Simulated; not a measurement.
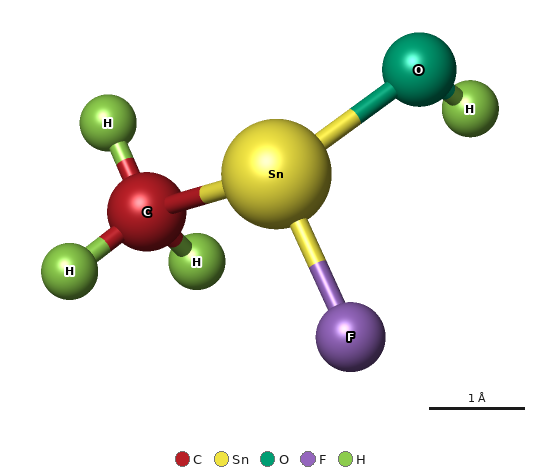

Fig. 1: The structure as given in the input (ball-and-stick view, seen at a tilt). Sticks mark near contacts.

# CH₄FOSn: geometry relaxation (part 1 of 2)

CH₄FOSn, multiplicity 2, computed with PBE0/def2-SVP, UKS, core potentials def2-SVP.

Figures and captions count atoms from 1; the log counts them from 0 in places.

Output
```
The last accepted step is kept in runs//last_step.txt (removed where the run ends without a failure and the disk answers)
Functional definition: PBE0
  name "PBE0"
  parameter a = 0.25
  parameter kappa = 0.804
  parameter beta = 0.06672455060314922
  exchange = (1 - a)*pbe_x(kappa = kappa, mu = beta*pi^2/3) + a*exact_x
  correlation = pbe_c(beta = beta)
1034 factors; integrals over basis functions are off by at most 3.5e-4 eV
mean field evaluation 1: about -11676.8740 eV, gradient 5.0e1 eV
mean field evaluation 2: about -11652.1670 eV, gradient 8.9e1 eV
mean field evaluation 4: about -11687.0301 eV, gradient 4.8e0 eV
mean field evaluation 8: about -11687.1725 eV, gradient 2.0e-1 eV
mean field evaluation 16: about -11687.1729 eV, gradient 1.2e-4 eV
mean field -11687.17288019 eV, -429.4956814966 hartree, gradient 4.4e-5 eV, S^2 0.753144; 0 other end points of the search recorded, 0 dependent functions left out
the calculation of the forces begins
reference -11687.17290858 eV, -429.4956825399 hartree; 25, 24 occupied and 63, 64 virtual orbitals, 1034 factors
relax step   1: F+E_penalty+E_count = -11687.17288019 eV  Δ(F+E_penalty+E_count) = +0.000e0 eV  max|allowed force component| = 7.310e-1 eV/Å  Δτ_max = 0.0000 Å  (30 SCF iters, accepted)
these checks for a lower state are left out or cut short: starts, cluster_reference, orbital_swaps, neighbouring_geometries, increment
1034 factors; integrals over basis functions are off by at most 3.7e-4 eV
mean field -11687.24564115 eV, -429.4983554125 hartree, gradient 3.1e-5 eV, S^2 0.754531; 0 other end points of the search recorded, 0 dependent functions left out
[... from here on the field's lines of each further geometry are left out, up to the last ...]
relax step   2: F+E_penalty+E_count = -11687.24564115 eV  Δ(F+E_penalty+E_count) = -7.276e-2 eV  max|allowed force component| = 1.078e0 eV/Å  Δτ_max = 0.1929 Å  (33 SCF iters, accepted)
relax step   3: F+E_penalty+E_count = -11687.22265421 eV  Δ(F+E_penalty+E_count) = +2.299e-2 eV  max|allowed force component| = 2.220e0 eV/Å  Δτ_max = 0.1929 Å  (35 SCF iters, rejected (line search))
relax step   4: F+E_penalty+E_count = -11687.28347455 eV  Δ(F+E_penalty+E_count) = -3.783e-2 eV  max|allowed force component| = 6.010e-1 eV/Å  Δτ_max = 0.0964 Å  (34 SCF iters, accepted)
relax step   5: F+E_penalty+E_count = -11687.30772223 eV  Δ(F+E_penalty+E_count) = -2.425e-2 eV  max|allowed force component| = 6.872e-1 eV/Å  Δτ_max = 0.0968 Å  (34 SCF iters, accepted)
relax step   6: F+E_penalty+E_count = -11687.32636865 eV  Δ(F+E_penalty+E_count) = -1.865e-2 eV  max|allowed force component| = 8.806e-1 eV/Å  Δτ_max = 0.1463 Å  (34 SCF iters, accepted)
relax step   7: F+E_penalty+E_count = -11687.35493481 eV  Δ(F+E_penalty+E_count) = -2.857e-2 eV  max|allowed force component| = 1.006e-1 eV/Å  Δτ_max = 0.2000 Å  (33 SCF iters, accepted)
relax step   8: F+E_penalty+E_count = -11687.36069243 eV  Δ(F+E_penalty+E_count) = -5.758e-3 eV  max|allowed force component| = 8.199e-2 eV/Å  Δτ_max = 0.0709 Å  (33 SCF iters, accepted)
relax step   9: F+E_penalty+E_count = -11687.32861939 eV  Δ(F+E_penalty+E_count) = +3.207e-2 eV  max|allowed force component| = 1.387e0 eV/Å  Δτ_max = 0.1952 Å  (33 SCF iters, rejected (line search))
relax step  10: F+E_penalty+E_count = -11687.36347442 eV  Δ(F+E_penalty+E_count) = -2.782e-3 eV  max|allowed force component| = 7.127e-2 eV/Å  Δτ_max = 0.0736 Å  (33 SCF iters, accepted)
relax step  11: F+E_penalty+E_count = -11687.36189817 eV  Δ(F+E_penalty+E_count) = +1.576e-3 eV  max|allowed force component| = 4.802e-1 eV/Å  Δτ_max = 0.0994 Å  (33 SCF iters, rejected (line search))
relax step  12: F+E_penalty+E_count = -11687.36575248 eV  Δ(F+E_penalty+E_count) = -2.278e-3 eV  max|allowed force component| = 2.814e-2 eV/Å  Δτ_max = 0.0497 Å  (33 SCF iters, accepted)
relax step  13: F+E_penalty+E_count = -11687.36677404 eV  Δ(F+E_penalty+E_count) = -1.022e-3 eV  max|allowed force component| = 9.802e-2 eV/Å  Δτ_max = 0.0488 Å  (33 SCF iters, accepted)
relax step  14: F+E_penalty+E_count = -11687.36743675 eV  Δ(F+E_penalty+E_count) = -6.627e-4 eV  max|allowed force component| = 1.032e-1 eV/Å  Δτ_max = 0.0354 Å  (34 SCF iters, accepted)
relax step  15: F+E_penalty+E_count = -11687.36768671 eV  Δ(F+E_penalty+E_count) = -2.500e-4 eV  max|allowed force component| = 2.150e-1 eV/Å  Δτ_max = 0.0862 Å  (33 SCF iters, accepted)
relax step  16: F+E_penalty+E_count = -11687.36943171 eV  Δ(F+E_penalty+E_count) = -1.745e-3 eV  max|allowed force component| = 1.228e-1 eV/Å  Δτ_max = 0.0257 Å  (34 SCF iters, accepted)
relax step  17: F+E_penalty+E_count = -11687.37055772 eV  Δ(F+E_penalty+E_count) = -1.126e-3 eV  max|allowed force component| = 5.132e-2 eV/Å  Δτ_max = 0.0397 Å  (34 SCF iters, accepted)
relax step  18: F+E_penalty+E_count = -11687.37134382 eV  Δ(F+E_penalty+E_count) = -7.861e-4 eV  max|allowed force component| = 2.183e-2 eV/Å  Δτ_max = 0.0324 Å  (34 SCF iters, accepted)
relax step  19: F+E_penalty+E_count = -11687.36767302 eV  Δ(F+E_penalty+E_count) = +3.671e-3 eV  max|allowed force component| = 2.887e-1 eV/Å  Δτ_max = 0.1317 Å  (33 SCF iters, rejected (line search))
relax step  20: F+E_penalty+E_count = -11687.37109747 eV  Δ(F+E_penalty+E_count) = +2.464e-4 eV  max|allowed force component| = 1.069e-1 eV/Å  Δτ_max = 0.0295 Å  (34 SCF iters, rejected (line search))
relax step  21: F+E_penalty+E_count = -11687.37159717 eV  Δ(F+E_penalty+E_count) = -2.533e-4 eV  max|allowed force component| = 8.809e-3 eV/Å  Δτ_max = 0.0143 Å  (28 SCF iters, accepted)
relax step  22: F+E_penalty+E_count = -11687.37196210 eV  Δ(F+E_penalty+E_count) = -3.649e-4 eV  max|allowed force component| = 5.316e-2 eV/Å  Δτ_max = 0.0560 Å  (33 SCF iters, accepted)
relax step  23: F+E_penalty+E_count = -11687.37214915 eV  Δ(F+E_penalty+E_count) = -1.871e-4 eV  max|allowed force component| = 4.293e-2 eV/Å  Δτ_max = 0.0122 Å  (29 SCF iters, accepted)
relax step  24: F+E_penalty+E_count = -11687.37235717 eV  Δ(F+E_penalty+E_count) = -2.080e-4 eV  max|allowed force component| = 2.740e-2 eV/Å  Δτ_max = 0.0199 Å  (35 SCF iters, accepted)
relax step  25: F+E_penalty+E_count = -11687.37247893 eV  Δ(F+E_penalty+E_count) = -1.218e-4 eV  max|allowed force component| = 2.059e-2 eV/Å  Δτ_max = 0.0227 Å  (34 SCF iters, accepted)
relax step  26: F+E_penalty+E_count = -11687.37252750 eV  Δ(F+E_penalty+E_count) = -4.858e-5 eV  max|allowed force component| = 1.863e-2 eV/Å  Δτ_max = 0.0248 Å  (34 SCF iters, accepted)
the calculation of the forces begins
reference -11687.37256776 eV, -429.5030198794 hartree; 25, 24 occupied and 63, 64 virtual orbitals, 1034 factors
relax step  27: F+E_penalty+E_count = -11687.37253999 eV  Δ(F+E_penalty+E_count) = -1.249e-5 eV  max|allowed force component| = 9.560e-3 eV/Å  Δτ_max = 0.0030 Å  (26 SCF iters, accepted)
```

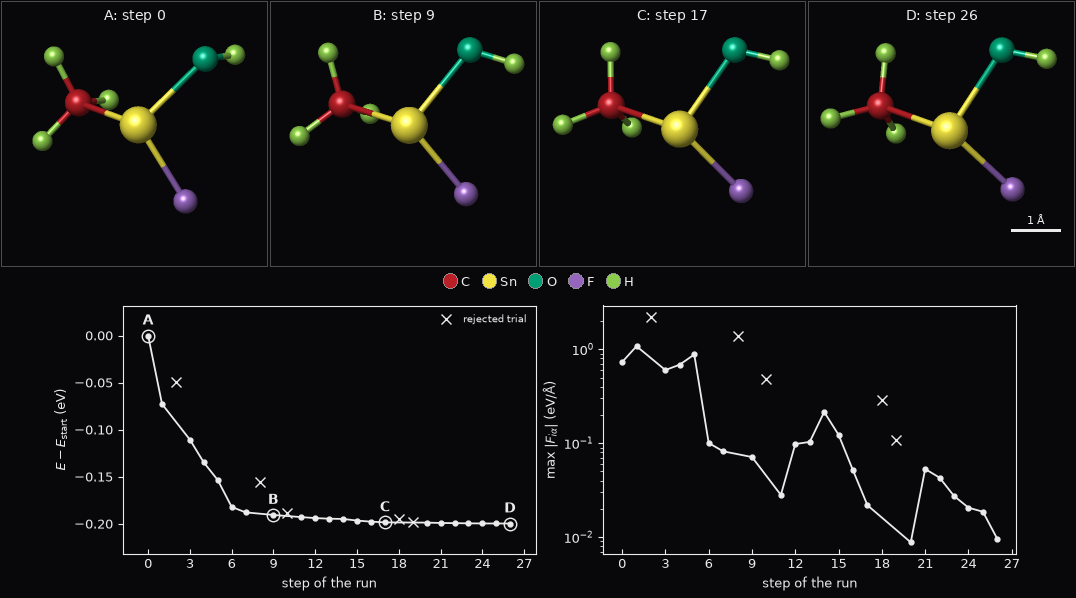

Fig. 2: Frames of the relaxation (ball-and-stick view, seen at a tilt) above the curves, on which the letters mark them (the first geometry is step 0 here and step 1 in the log).

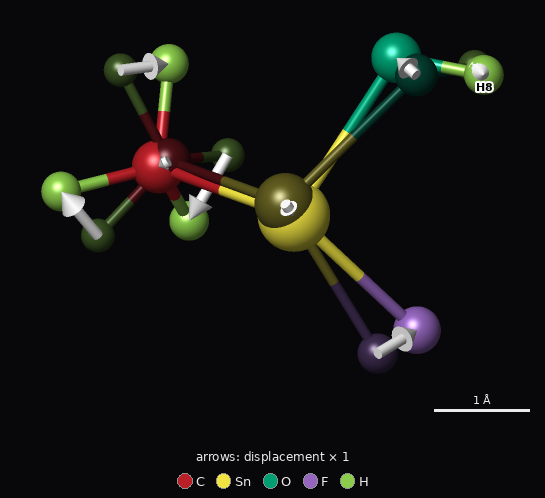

Fig. 3: Start (faint) and end (solid) with the displacements as white arrows, at true length (ball-and-stick view, seen at a tilt). The two geometries are laid on each other by the best rigid fit. H7 moves most after the best rigid fit: 0.80 Å. By element the largest moves are H 0.80 Å, F 0.65 Å, O 0.33 Å, Sn 0.20 Å, C 0.13 Å. Among the contacts that change: C1–Sn2 2.120 → 2.186 Å, Sn2–O3 1.954 → 1.994 Å, Sn2–F4 1.928 → 1.959 Å, C1–H5 1.090 → 1.097 Å. Among the angles that change: C1–Sn2–O3 112.2° → 104.0°, Sn2–C1–H6 110.0° → 105.8°, Sn2–C1–H7 108.7° → 105.4°. The energy falls by 0.200 eV in 26 geometry steps. The largest force component goes from 0.73 to 0.0096 eV/Å. The line search rejected the trial steps at points 2, 8, 10, 18, 19 (counted from 0) and went back. (Atoms are counted from 1 in the order of the input.)

```
1034 factors; integrals over basis functions are off by at most 4.6e-4 eV
mean field -11687.37253999 eV, -429.5030188591 hartree, gradient 1.3e-5 eV, S^2 0.755174; 1 other end points of the search recorded, 0 dependent functions left out
the calculation of the forces begins
reference -11687.37256776 eV, -429.5030198794 hartree; 25, 24 occupied and 63, 64 virtual orbitals, 1034 factors
Total energy: -11687.37256776 eV, -429.5030198794 hartree
Atom 0 at    -0.452397     1.391184    -0.189830 Å, force    -0.004368     0.009560    -0.003202 eV/Å
Atom 1 at    -0.271658    -0.779122    -0.000437 Å, force     0.002522    -0.001956     0.000320 eV/Å
Atom 2 at     1.530151    -1.044648     0.810754 Å, force     0.000323    -0.001782    -0.000173 eV/Å
Atom 3 at     0.007135    -1.443896    -1.822409 Å, force    -0.000301     0.000562     0.000800 eV/Å
Atom 4 at    -1.403272     1.749473     0.222473 Å, force     0.008234    -0.003437    -0.003314 eV/Å
Atom 5 at     0.405557     1.811163     0.352946 Å, force    -0.004425    -0.003486    -0.003106 eV/Å
Atom 6 at    -0.383542     1.596931    -1.267203 Å, force    -0.000269    -0.001380     0.008585 eV/Å
Atom 7 at     1.965227    -1.850485     0.504807 Å, force    -0.001717     0.001918     0.000091 eV/Å
Dipole moment:    -0.282844     0.173997     0.283541 e Å
```

Trajectory as extended XYZ (Å, eV, eV/Å), 27 frames, from step=1 to step=27
```
8
Properties=species:S:1:pos:R:3:forces:R:3 step=1 energy=-11687.17288
C    -0.3480    1.3209   -0.1726   -0.0540   0.6374  -0.0745
Sn   -0.2712   -0.7574    0.2376   -0.7310  -0.2886   0.6707
O     1.5274   -1.3464    0.7250    0.5761  -0.1648   0.3668
F    -0.6132   -1.5960   -1.4646   -0.0397  -0.2727  -0.6381
H    -1.3617    1.6034   -0.4558   -0.2912   0.0324  -0.0637
H    -0.0436    1.8854    0.7085    0.0799   0.1148   0.2749
H     0.3298    1.5391   -0.9976    0.2531   0.0022  -0.2988
H     2.1777   -1.2184    0.0306    0.2068  -0.0607  -0.2374
8
Properties=species:S:1:pos:R:3:forces:R:3 step=2 energy=-11687.24564
C    -0.3721    1.3670   -0.1682   -0.0709   0.2431  -0.0211
Sn   -0.2747   -0.7651    0.2798   -0.0851  -0.0962   0.0328
O     1.5802   -1.3042    0.7538    0.9721  -0.0314  -1.0763
F    -0.5501   -1.6000   -1.4667    0.0613  -0.0016  -0.0469
H    -1.3923    1.6174   -0.4846   -0.0436  -0.0358   0.0063
H    -0.1000    1.9440    0.7239    0.0220  -0.0211   0.0614
H     0.3331    1.5687   -0.9856    0.0663  -0.0825  -0.0346
H     2.1731   -1.3974   -0.0412   -0.9222   0.0256   1.0783
8
Properties=species:S:1:pos:R:3:forces:R:3 step=3 energy=-11687.22265 accepted=F
C    -0.3930    1.3892   -0.1599   -0.0487   0.0884  -0.0273
Sn   -0.2643   -0.7548    0.2929   -0.0269  -0.0135  -0.0254
O     1.6313   -1.1916    0.7510    1.2588  -0.9137  -2.2199
F    -0.4749   -1.5872   -1.4703    0.0958   0.0214   0.0586
H    -1.4143    1.6221   -0.4913    0.0338  -0.0235   0.0253
H    -0.1298    1.9667    0.7363    0.0067  -0.0287  -0.0147
H     0.3290    1.5637   -0.9724   -0.0155  -0.0330   0.0476
H     2.1132   -1.5776   -0.0751   -1.3040   0.9026   2.1559
8
Properties=species:S:1:pos:R:3:forces:R:3 step=4 energy=-11687.28348
C    -0.3907    1.3727   -0.1625    0.1065   0.0156  -0.0081
Sn   -0.2950   -0.7719    0.2817    0.0286  -0.0843   0.0032
O     1.5801   -1.2584    0.7628    0.4442   0.0128  -0.6010
F    -0.4652   -1.5673   -1.4986    0.0444   0.0028  -0.0120
H    -1.4143    1.6486   -0.4331   -0.0985   0.0093  -0.0151
H    -0.0408    1.9377    0.7092    0.0072   0.0129   0.0360
H     0.2906    1.4959   -1.0171   -0.0194   0.0220   0.0024
H     2.1325   -1.4267   -0.0314   -0.5129   0.0090   0.5946
8
Properties=species:S:1:pos:R:3:forces:R:3 step=5 energy=-11687.30772
C    -0.3921    1.3804   -0.1619   -0.0625  -0.0133   0.0133
Sn   -0.2961   -0.7729    0.2749    0.0439   0.0393  -0.0136
O     1.5949   -1.1889    0.7602    0.4212  -0.1811  -0.6872
F    -0.4127   -1.5725   -1.5086    0.0494  -0.0097  -0.0023
H    -1.4280    1.6462   -0.4074    0.0201   0.0331   0.0164
H    -0.0258    1.9362    0.7103   -0.0160  -0.0020   0.0050
H     0.2692    1.5148   -1.0299   -0.0095  -0.0134   0.0031
H     2.0879   -1.5125   -0.0267   -0.4467   0.1470   0.6653
8
Properties=species:S:1:pos:R:3:forces:R:3 step=6 energy=-11687.32637
C    -0.4178    1.3980   -0.1571    0.1036  -0.0499  -0.0069
Sn   -0.2825   -0.7551    0.2585    0.0192  -0.0436  -0.0172
O     1.6245   -1.1179    0.7349    0.4392  -0.5412  -0.8806
F    -0.3273   -1.5689   -1.5256    0.0237   0.0224   0.0441
H    -1.4577    1.6789   -0.3647    0.0289   0.0146   0.0145
H    -0.0048    1.9404    0.7058   -0.0474  -0.0156  -0.0877
H     0.2204    1.5020   -1.0496   -0.0845   0.0834   0.0733
H     2.0424   -1.6469    0.0089   -0.4826   0.5301   0.8605
8
Properties=species:S:1:pos:R:3:forces:R:3 step=7 energy=-11687.35493
C    -0.4253    1.4186   -0.1671    0.0167  -0.0410   0.0417
Sn   -0.2345   -0.7297    0.2240    0.0063   0.0188   0.0578
O     1.6683   -1.1045    0.6913    0.0096  -0.0029  -0.0338
F    -0.2730   -1.5545   -1.5473   -0.0236  -0.0536  -0.1006
H    -1.4902    1.6479   -0.2971    0.0253   0.0715   0.0030
H     0.0082    1.9656    0.6809   -0.0343   0.0021  -0.0232
H     0.1415    1.5966   -1.0920   -0.0225  -0.0087   0.0038
H     2.0021   -1.8093    0.1184    0.0226   0.0138   0.0512
8
Properties=species:S:1:pos:R:3:forces:R:3 step=8 energy=-11687.36069
C    -0.4311    1.4115   -0.1653    0.0089  -0.0223   0.0095
Sn   -0.2410   -0.7414    0.1937   -0.0206  -0.0128  -0.0820
O     1.6612   -1.0756    0.6882    0.0098   0.0090   0.0039
F    -0.2574   -1.5445   -1.5953   -0.0172   0.0061   0.0384
H    -1.4921    1.6782   -0.2397   -0.0039   0.0177   0.0036
H     0.0576    1.9441    0.6607    0.0070   0.0016  -0.0011
H     0.0893    1.5827   -1.1184   -0.0079   0.0032   0.0078
H     2.0107   -1.8245    0.1871    0.0238  -0.0026   0.0199
```

The run behind this (8 atoms in its input) took 2.2 min (wall time) on one thread of Intel Xeon Platinum 8488C (Sapphire Rapids). Launch command: `dft run in.yaml --threads 1 --pin off --max-ram 3480MiB --events-out events.jsonl --progress --plain --runs-dir runs`. The host was shared, so the time is rough. The program was a development build.
